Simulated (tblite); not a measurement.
**C6H8OSi: geometry relaxation (part 1 of 2)**

C6H8OSi, computed with GFN2-xTB geometry optimisation, gas phase (tblite 0.8.0).

It belongs to a series of runs on one base structure; here: H on C replaced by OSiH3.

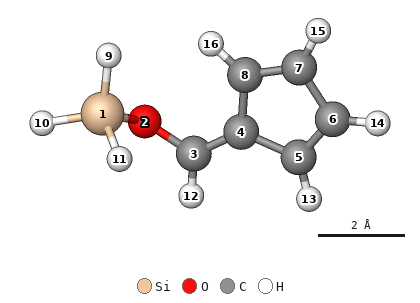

*The structure as given in the input (ball-and-stick view, seen at a tilt; atoms are numbered from 1 in the order of the input).*

Bond lengths as drawn: C–C 1.31 to 1.48 Å, C–H 1.07 to 1.09 Å, C–O 1.37 Å, H–Si 1.46 to 1.48 Å and O–Si 1.75 Å.

**Results in brief**

- outcome: converged
- total energy: −618.2173 eV
- hardware: 1 CPU thread, shared host
- wall time: 1.2 s
- peak memory: 0.18 GiB

**The input**
```
{"job": {"kind": "relax", "xc": "GFN2-xTB", "basis": "xTB"}, "charge": 0, "multiplicity": 1}
Si     2.784200    -0.268800    -0.014900
O      1.584200    -0.036200    -1.265500
C      0.505500     0.791200    -1.128800
C     -0.530600     0.374000    -0.447100
C     -1.789200     1.063500    -0.163500
C     -2.530300     0.247500     0.567400
C     -1.786800    -1.003400     0.811900
C     -0.601200    -0.929400     0.222200
H      2.642100    -1.598200     0.578500
H      4.117300    -0.153700    -0.598500
H      2.631300     0.828300     0.963300
H      0.551700     1.755800    -1.618000
H     -2.025400     2.043100    -0.515200
H     -3.515400     0.423200     0.958100
H     -2.196000    -1.818100     1.401700
H      0.151000    -1.709700     0.237000
```

The first line tells a small driver script what to run in tblite; the rest is the geometry in Å.

Launch command:
```bash
OMP_NUM_THREADS=1 python <driver script> task.json out
```

**Log**
```
step      E/eV     max force
  0    -617.68728    2.078
  1    -617.81805    1.627
  2    -617.90088    0.843
  3    -617.94317    0.754
  4    -617.97297    0.604
  5    -618.00400    0.384
  6    -618.01557    0.366
  7    -618.02845    0.291
  8    -618.03746    0.288
  9    -618.04485    0.216
 10    -618.05113    0.235
 11    -618.05955    0.267
 12    -618.06903    0.283
 13    -618.07696    0.277
 14    -618.08198    0.223
 15    -618.08612    0.209
 16    -618.09114    0.200
 17    -618.09530    0.157
 18    -618.09769    0.120
 19    -618.09964    0.143
 20    -618.10156    0.148
 21    -618.10324    0.120
 22    -618.10463    0.092
 23    -618.10613    0.120
 24    -618.10808    0.130
 25    -618.11044    0.165
 26    -618.11280    0.162
 27    -618.11486    0.121
 28    -618.11669    0.097
 29    -618.11850    0.110
 30    -618.12032    0.102
 31    -618.12223    0.111
 32    -618.12449    0.116
 33    -618.12707    0.141
 34    -618.12947    0.137
 35    -618.13138    0.099
 36    -618.13318    0.139
 37    -618.13571    0.173
 38    -618.13991    0.245
 39    -618.14613    0.284
 40    -618.15237    0.208
 41    -618.15628    0.150
 42    -618.15601    0.279
 43    -618.16017    0.122
 44    -618.16155    0.098
 45    -618.16437    0.082
 46    -618.16570    0.091
 47    -618.16709    0.082
 48    -618.16809    0.085
 49    -618.16909    0.069
 50    -618.17021    0.077
 51    -618.17151    0.099
 52    -618.17307    0.111
 53    -618.17471    0.088
 54    -618.17638    0.098
 55    -618.17778    0.116
 56    -618.17919    0.154
 57    -618.18088    0.160
 58    -618.18331    0.142
 59    -618.18593    0.161
 60    -618.18796    0.104
 61    -618.18884    0.067
 62    -618.18947    0.056
 63    -618.19004    0.064
 64    -618.19053    0.050
 65    -618.19094    0.055
 66    -618.19139    0.063
 67    -618.19202    0.096
 68    -618.19284    0.104
 69    -618.19373    0.090
 70    -618.19457    0.064
 71    -618.19551    0.074
 72    -618.19681    0.086
 73    -618.19880    0.119
 74    -618.20150    0.130
 75    -618.20426    0.106
 76    -618.20650    0.103
 77    -618.20790    0.122
 78    -618.20896    0.113
 79    -618.20982    0.068
 80    -618.21074    0.052
 81    -618.21115    0.046
 82    -618.21156    0.039
 83    -618.21178    0.040
 84    -618.21204    0.037
 85    -618.21239    0.043
 86    -618.21284    0.055
 87    -618.21320    0.047
 88    -618.21341    0.030
 89    -618.21354    0.026
 90    -618.21366    0.026
 91    -618.21379    0.032
 92    -618.21393    0.035
 93    -618.21408    0.031
 94    -618.21427    0.030
 95    -618.21449    0.029
 96    -618.21469    0.032
 97    -618.21490    0.039
 98    -618.21512    0.040
 99    -618.21535    0.042
100    -618.21555    0.029
101    -618.21572    0.030
102    -618.21589    0.036
103    -618.21609    0.041
104    -618.21631    0.038
105    -618.21651    0.026
106    -618.21664    0.026
107    -618.21673    0.022
108    -618.21682    0.027
109    -618.21693    0.029
110    -618.21705    0.026
111    -618.21716    0.020
112    -618.21721    0.015
113    -618.21724    0.013
114    -618.21725    0.011
115    -618.21726    0.006
```

**Trajectory as extended XYZ (Å, eV, eV/Å), 30 of the 116 frames kept, from step=0 to step=115**
```
16
Properties=species:S:1:pos:R:3:forces:R:3 step=0 energy=-617.68728
Si    2.7842   -0.2688   -0.0149   -1.0110   0.4430  -0.9980
O     1.5842   -0.0362   -1.2655    1.3620   0.6840   1.2880
C     0.5055    0.7912   -1.1288    1.8920  -0.3590  -0.7810
C    -0.5306    0.3740   -0.4471   -1.2760  -0.5900   1.0110
C    -1.7892    1.0635   -0.1635    0.8280   0.1980  -0.6330
C    -2.5303    0.2475    0.5674   -0.4800  -1.2020   0.8490
C    -1.7868   -1.0034    0.8119   -1.4380   0.2330   0.6010
C    -0.6012   -0.9294    0.2222    0.4580  -0.0980  -0.2050
H     2.6421   -1.5982    0.5785   -0.1660   0.0940  -0.0860
H     4.1173   -0.1537   -0.5985   -0.1730   0.0190  -0.2780
H     2.6313    0.8283    0.9633   -0.1180  -0.2770  -0.1740
H     0.5517    1.7558   -1.6180    0.1860  -0.0240  -0.1400
H    -2.0254    2.0431   -0.5152   -0.0210   0.1970  -0.0860
H    -3.5154    0.4232    0.9581   -0.0590   0.0350   0.0150
H    -2.1960   -1.8181    1.4017    0.1540   0.2150  -0.1960
H     0.1510   -1.7097    0.2370   -0.1390   0.4340  -0.1870
16
Properties=species:S:1:pos:R:3:forces:R:3 step=4 energy=-617.97297
Si    2.7633   -0.2544   -0.0416    0.4350  -0.0740   0.4120
O     1.6661    0.0251   -1.2093    0.0430   0.3810  -0.3300
C     0.5454    0.7608   -1.1313    0.1930   0.1920  -0.0270
C    -0.5204    0.3563   -0.4378   -0.4850  -0.1730   0.2670
C    -1.7833    1.0483   -0.1729    0.2420   0.0580  -0.2280
C    -2.5407    0.2341    0.5825   -0.1300  -0.0390   0.0750
C    -1.8220   -0.9995    0.8293   -0.1590  -0.0010   0.0890
C    -0.6234   -0.9341    0.2346    0.1750   0.0430  -0.0570
H     2.6254   -1.5788    0.5640   -0.1550   0.0290  -0.0670
H     4.0918   -0.1520   -0.6247   -0.0580   0.0210  -0.3020
H     2.6199    0.8058    0.9508   -0.0690  -0.0140   0.1270
H     0.5733    1.7338   -1.6262    0.1000  -0.2370  -0.0450
H    -2.0218    2.0418   -0.5174    0.0680  -0.1690   0.0140
H    -3.5267    0.4270    0.9628   -0.0290   0.0690   0.0030
H    -2.1988   -1.8215    1.4027   -0.1320  -0.0900   0.0900
H     0.1444   -1.6838    0.2232   -0.0380   0.0050  -0.0210
16
Properties=species:S:1:pos:R:3:forces:R:3 step=8 energy=-618.03746
Si    2.8003   -0.2485   -0.0144   -0.0680   0.0690  -0.1060
O     1.7300    0.1115   -1.2119   -0.0090  -0.0210   0.2270
C     0.5611    0.7580   -1.1107   -0.0350   0.0310  -0.0290
C    -0.5231    0.3372   -0.4300    0.2780  -0.0060  -0.0750
C    -1.7790    1.0308   -0.1864   -0.0670  -0.0700   0.0750
C    -2.5503    0.2341    0.5856    0.0600  -0.0020  -0.0600
C    -1.8430   -1.0042    0.8450    0.1910   0.0010  -0.0950
C    -0.6338   -0.9398    0.2510   -0.1250  -0.0430   0.0960
H     2.5875   -1.5788    0.5510   -0.0350   0.0110  -0.0220
H     4.0797   -0.1475   -0.6982   -0.0310  -0.0120  -0.0920
H     2.6045    0.7996    0.9821    0.0770  -0.0460   0.1520
H     0.5885    1.7009   -1.6457   -0.2250   0.1180  -0.0360
H    -2.0073    2.0222   -0.5242    0.0180   0.0310  -0.0860
H    -3.5358    0.4445    0.9637    0.0440   0.0520  -0.0380
H    -2.2247   -1.8312    1.4160   -0.0730   0.0510   0.0100
H     0.1377   -1.6799    0.2157    0.0010  -0.1630   0.0780
16
Properties=species:S:1:pos:R:3:forces:R:3 step=12 energy=-618.06903
Si    2.8154   -0.2318   -0.0057    0.0400  -0.0340   0.1140
O     1.7477    0.1595   -1.1798   -0.0600   0.1780  -0.1520
C     0.5643    0.7741   -1.1097   -0.0420   0.0050   0.0100
C    -0.5003    0.3228   -0.4250   -0.2550  -0.0600   0.1070
C    -1.7676    1.0157   -0.1937    0.1880   0.1140  -0.1740
C    -2.5423    0.2293    0.5757   -0.0360   0.0070   0.0580
C    -1.8379   -1.0098    0.8457   -0.1370   0.0590   0.0400
C    -0.6248   -0.9560    0.2659    0.1180   0.0030  -0.0430
H     2.5593   -1.5744    0.5370    0.0710   0.1400  -0.0690
H     4.0653   -0.1484   -0.7638   -0.1530  -0.0130   0.1220
H     2.6243    0.7812    1.0449    0.1690  -0.1650  -0.0540
H     0.5326    1.7127   -1.6648   -0.0440  -0.0970   0.0750
H    -1.9913    2.0074   -0.5496    0.0530  -0.1160  -0.0070
H    -3.5241    0.4668    0.9517    0.0730  -0.0560  -0.0420
H    -2.2556   -1.8177    1.4219    0.0630   0.0100  -0.0430
H     0.1274   -1.7226    0.2380   -0.0480   0.0260   0.0590
16
Properties=species:S:1:pos:R:3:forces:R:3 step=16 energy=-618.09114
Si    2.8194   -0.2193    0.0011   -0.1320   0.0000  -0.1260
O     1.7671    0.2367   -1.1698    0.0680   0.0190  -0.0070
C     0.5561    0.7793   -1.1007   -0.0300  -0.0100   0.0110
C    -0.4978    0.3002   -0.4167    0.1710   0.0080  -0.1040
C    -1.7497    1.0048   -0.2126   -0.1410  -0.0490   0.0540
C    -2.5324    0.2353    0.5684   -0.0370   0.0100  -0.0170
C    -1.8452   -1.0044    0.8496    0.0940  -0.0260   0.0000
C    -0.6219   -0.9679    0.2814   -0.1250  -0.0020   0.0570
H     2.5479   -1.5541    0.5145    0.0060  -0.1350   0.0130
H     4.0291   -0.1510   -0.7952    0.1170   0.0080   0.0250
H     2.6739    0.7393    1.0899    0.1120   0.0500   0.0720
H     0.4801    1.7041   -1.6662   -0.0640   0.0540   0.0150
H    -1.9677    1.9871   -0.5783    0.0350   0.0860  -0.0840
H    -3.5102    0.4762    0.9368   -0.1010   0.0180   0.0180
H    -2.2692   -1.8086    1.4206   -0.0040  -0.0520   0.0360
H     0.1131   -1.7487    0.2658    0.0310   0.0220   0.0350
16
Properties=species:S:1:pos:R:3:forces:R:3 step=20 energy=-618.10156
Si    2.8086   -0.2184   -0.0071    0.1300  -0.0460   0.0550
O     1.7758    0.2742   -1.1760   -0.0250   0.0250   0.0340
C     0.5506    0.7858   -1.1018    0.0080   0.0300  -0.0210
C    -0.4939    0.2905   -0.4196   -0.1160   0.0090   0.0490
C    -1.7535    0.9985   -0.2215    0.0420   0.0080  -0.0480
C    -2.5376    0.2368    0.5646   -0.0470  -0.0340   0.0050
C    -1.8467   -1.0037    0.8562   -0.0830   0.0150   0.0160
C    -0.6250   -0.9723    0.2898    0.0470   0.0220  -0.0190
H     2.5476   -1.5646    0.5031   -0.0280   0.0050  -0.0650
H     4.0305   -0.1514   -0.7933    0.0230  -0.0020   0.0360
H     2.7238    0.7225    1.1144    0.0310  -0.0380  -0.0790
H     0.4422    1.7119   -1.6607    0.0090   0.0350  -0.0020
H    -1.9502    1.9846   -0.6043   -0.0140  -0.0900   0.0150
H    -3.5189    0.4804    0.9314    0.0080  -0.0110  -0.0200
H    -2.2717   -1.8116    1.4250    0.0100   0.0240   0.0210
H     0.1107   -1.7543    0.2884    0.0050   0.0470   0.0220
16
Properties=species:S:1:pos:R:3:forces:R:3 step=24 energy=-618.10808
Si    2.8243   -0.2282   -0.0093   -0.0850   0.0310  -0.0930
O     1.7821    0.3049   -1.1609   -0.0180  -0.0150   0.0720
C     0.5461    0.7940   -1.1004   -0.0230   0.0020   0.1200
C    -0.5000    0.2882   -0.4194    0.0940   0.0010  -0.0440
C    -1.7598    0.9880   -0.2311   -0.0820  -0.0170   0.0190
C    -2.5501    0.2328    0.5581    0.0440   0.0090  -0.0420
C    -1.8566   -1.0019    0.8610    0.0930  -0.0140  -0.0320
C    -0.6301   -0.9684    0.2976   -0.0380   0.0020   0.0450
H     2.5379   -1.5754    0.4768   -0.0150  -0.0260  -0.0510
H     4.0465   -0.1521   -0.7863    0.0690  -0.0190  -0.0450
H     2.7640    0.7055    1.1109    0.0130   0.0200   0.0480
H     0.4246    1.7236   -1.6569    0.0440  -0.0630   0.0290
H    -1.9467    1.9680   -0.6207   -0.0950   0.0720  -0.0360
H    -3.5300    0.4813    0.9240   -0.0010  -0.0120  -0.0330
H    -2.2725   -1.8095    1.4369   -0.0100   0.0350   0.0150
H     0.1127   -1.7418    0.3082    0.0120  -0.0060   0.0280
16
Properties=species:S:1:pos:R:3:forces:R:3 step=28 energy=-618.11669
Si    2.8441   -0.2334   -0.0233    0.0580   0.0000   0.0750
O     1.7889    0.3628   -1.1197    0.0330  -0.0390  -0.0780
C     0.5414    0.8129   -1.0699    0.0660   0.0010  -0.0450
C    -0.5047    0.2808   -0.4164   -0.0450   0.0350   0.0530
C    -1.7750    0.9731   -0.2547    0.0300   0.0480  -0.0480
C    -2.5616    0.2244    0.5397   -0.0390   0.0060   0.0050
C    -1.8622   -1.0002    0.8664   -0.0400   0.0300   0.0620
C    -0.6313   -0.9648    0.3189    0.0530   0.0020  -0.0110
H     2.5140   -1.5905    0.4140    0.0410   0.0310  -0.0510
H     4.0759   -0.1598   -0.7991   -0.0930  -0.0240  -0.0130
H     2.8339    0.6731    1.1259    0.0090  -0.0480   0.0140
H     0.4011    1.7254   -1.6455    0.0280   0.0420   0.0330
H    -1.9662    1.9491   -0.6579   -0.0740  -0.0020  -0.0180
H    -3.5411    0.4804    0.8982   -0.0550  -0.0450  -0.0180
H    -2.2812   -1.7921    1.4595   -0.0030  -0.0250   0.0150
H     0.1164   -1.7321    0.3524    0.0310  -0.0120   0.0240
16
Properties=species:S:1:pos:R:3:forces:R:3 step=32 energy=-618.12449
Si    2.8636   -0.2373   -0.0263   -0.0670  -0.0030  -0.0510
O     1.8008    0.3878   -1.1021   -0.0210  -0.0180   0.0110
C     0.5478    0.8245   -1.0503   -0.0620  -0.0080  -0.0140
C    -0.5069    0.2885   -0.4069    0.0570   0.0130  -0.0170
C    -1.7908    0.9695   -0.2763   -0.0130  -0.0520   0.0950
C    -2.5771    0.2204    0.5228    0.0250  -0.0220   0.0060
C    -1.8657   -0.9905    0.8816    0.0380   0.0080  -0.0390
C    -0.6295   -0.9555    0.3387   -0.0490   0.0730   0.0510
H     2.5094   -1.6005    0.3483    0.0300  -0.0690   0.0400
H     4.0831   -0.1736   -0.8109    0.0170   0.0090  -0.0840
H     2.8912    0.6376    1.1406   -0.0180  -0.0060   0.0770
H     0.4004    1.7382   -1.6222    0.0390   0.0470   0.0170
H    -2.0101    1.9366   -0.6931    0.0340  -0.0900  -0.0110
H    -3.5670    0.4620    0.8691    0.0150  -0.0330  -0.0620
H    -2.2845   -1.7812    1.4812    0.0320   0.0520  -0.0290
H     0.1275   -1.7177    0.3946   -0.0580   0.1000   0.0120
16
Properties=species:S:1:pos:R:3:forces:R:3 step=36 energy=-618.13318
Si    2.8743   -0.2468   -0.0356    0.0090  -0.0490  -0.0110
O     1.7994    0.3940   -1.0888   -0.0360   0.0260   0.0420
C     0.5479    0.8388   -1.0380    0.0240   0.0540   0.0480
C    -0.5080    0.3062   -0.3953   -0.0400   0.0190   0.0200
C    -1.8061    0.9634   -0.2815    0.0070   0.0370  -0.0470
C    -2.5929    0.2101    0.5089   -0.0230   0.0040  -0.0090
C    -1.8655   -0.9779    0.8930   -0.0120  -0.0200   0.0190
C    -0.6271   -0.9271    0.3650    0.0550  -0.0090   0.0000
H     2.5197   -1.6261    0.2921    0.0370   0.0070   0.0610
H     4.0899   -0.1856   -0.8364   -0.0680   0.0400  -0.0290
H     2.9386    0.5973    1.1631   -0.0580  -0.0970  -0.0810
H     0.4165    1.7670   -1.5914   -0.0050  -0.0080  -0.0180
H    -2.0536    1.9056   -0.7300    0.0590   0.0480  -0.0370
H    -3.5959    0.4301    0.8237   -0.0410   0.0030  -0.0240
H    -2.2777   -1.7623    1.4991    0.0040  -0.0540   0.0370
H     0.1329   -1.6779    0.4409    0.0890  -0.0030   0.0280
16
Properties=species:S:1:pos:R:3:forces:R:3 step=40 energy=-618.15237
Si    2.9008   -0.2890   -0.0761    0.0870  -0.0150   0.0900
O     1.8054    0.4987   -0.9880    0.1090  -0.0410  -0.0580
C     0.5470    0.9037   -0.9665   -0.0060  -0.0220   0.0250
C    -0.5103    0.3364   -0.3578   -0.1480   0.0260   0.1440
C    -1.8382    0.9399   -0.3228   -0.0340   0.0250  -0.1130
C    -2.6341    0.1854    0.4597   -0.0260  -0.0790  -0.0810
C    -1.8712   -0.9585    0.9249   -0.0450   0.1150   0.0700
C    -0.6114   -0.8688    0.4495   -0.0170  -0.0780  -0.0320
H     2.5398   -1.6795    0.1743   -0.0150  -0.0730  -0.0060
H     4.0624   -0.1878   -0.9521   -0.0710   0.0390   0.0250
H     3.0493    0.4189    1.1993   -0.0280  -0.0320  -0.0780
H     0.4162    1.8195   -1.5368   -0.1080   0.0470  -0.0240
H    -2.0973    1.8348   -0.8574    0.0120   0.0400   0.0710
H    -3.6729    0.3696    0.6907    0.1780  -0.0570  -0.0010
H    -2.2703   -1.7315    1.5627    0.0560   0.0690  -0.0940
H     0.1772   -1.5828    0.5850    0.0560   0.0360   0.0640
16
Properties=species:S:1:pos:R:3:forces:R:3 step=44 energy=-618.16155
Si    2.9113   -0.3099   -0.0890   -0.0540  -0.0250  -0.0120
O     1.8074    0.5247   -0.9537    0.0110  -0.0240   0.0150
C     0.5449    0.9268   -0.9359    0.0340  -0.0220  -0.0080
C    -0.5171    0.3559   -0.3345    0.0700   0.0060  -0.0350
C    -1.8560    0.9329   -0.3465    0.0300  -0.0240  -0.0190
C    -2.6499    0.1697    0.4297    0.0290  -0.0120  -0.0500
C    -1.8718   -0.9400    0.9413    0.0330  -0.0110  -0.0290
C    -0.6070   -0.8458    0.4803   -0.0020   0.0580   0.0100
H     2.5521   -1.7093    0.1232   -0.0330  -0.0370  -0.0250
H     4.0484   -0.1860   -0.9880   -0.0050   0.0390  -0.0060
H     3.0939    0.3455    1.2037   -0.0260   0.0230   0.0050
H     0.4100    1.8444   -1.5090   -0.0580  -0.0510   0.0260
H    -2.1215    1.8133   -0.9010    0.0100   0.0300   0.0620
H    -3.6923    0.3338    0.6363    0.0150  -0.0390   0.0250
H    -2.2598   -1.7127    1.5804   -0.0360   0.0050  -0.0070
H     0.1998   -1.5343    0.6514   -0.0180   0.0830   0.0480
16
Properties=species:S:1:pos:R:3:forces:R:3 step=48 energy=-618.16809
Si    2.9116   -0.3400   -0.1036    0.0040   0.0180   0.0250
O     1.8106    0.5369   -0.9249   -0.0360   0.0310  -0.0400
C     0.5514    0.9419   -0.9123   -0.0120  -0.0100  -0.0420
C    -0.5152    0.3747   -0.3201    0.0080  -0.0220   0.0040
C    -1.8631    0.9259   -0.3676   -0.0130   0.0210   0.0490
C    -2.6583    0.1517    0.3965   -0.0030   0.0100   0.0280
C    -1.8689   -0.9300    0.9459   -0.0010  -0.0390  -0.0200
C    -0.5981   -0.8115    0.5115    0.0000  -0.0170   0.0380
H     2.5572   -1.7469    0.0829   -0.0310   0.0190  -0.0560
H     4.0295   -0.1710   -1.0220   -0.0020  -0.0150   0.0330
H     3.1067    0.2889    1.2018   -0.0120  -0.0100   0.0030
H     0.4028    1.8549   -1.4852    0.0440   0.0150  -0.0500
H    -2.1354    1.8060   -0.9188    0.0170   0.0080   0.0090
H    -3.7060    0.2915    0.5935    0.0010  -0.0030  -0.0300
H    -2.2565   -1.6975    1.5921   -0.0160   0.0060  -0.0190
H     0.2240   -1.4666    0.7188    0.0510  -0.0110   0.0670
16
Properties=species:S:1:pos:R:3:forces:R:3 step=52 energy=-618.17307
Si    2.9082   -0.3453   -0.1077   -0.0290   0.0090  -0.0450
O     1.8155    0.5602   -0.9120   -0.0090  -0.0180  -0.0230
C     0.5509    0.9464   -0.9112   -0.0020   0.0390   0.0300
C    -0.5111    0.3758   -0.3122    0.0110   0.0660   0.0790
C    -1.8621    0.9232   -0.3696    0.0240  -0.0240  -0.0160
C    -2.6597    0.1425    0.3841   -0.0040  -0.0330  -0.0340
C    -1.8699   -0.9338    0.9413    0.0160   0.0460   0.1000
C    -0.5896   -0.7987    0.5405    0.0220  -0.0140  -0.0700
H     2.5392   -1.7542    0.0268   -0.0340   0.0250  -0.0190
H     4.0213   -0.1689   -1.0275    0.0460  -0.0020   0.0130
H     3.1216    0.2538    1.2073   -0.0320  -0.0160   0.0230
H     0.4017    1.8580   -1.4882    0.0000  -0.0350  -0.0440
H    -2.1381    1.8009   -0.9240    0.0430  -0.0130   0.0080
H    -3.7116    0.2686    0.5626   -0.0220   0.0130  -0.0100
H    -2.2677   -1.6876    1.5953    0.0100  -0.0630  -0.0050
H     0.2436   -1.4319    0.7832   -0.0420   0.0210   0.0120
```

Hardware: one thread of Arm Neoverse N1. The machine was shared with other jobs.
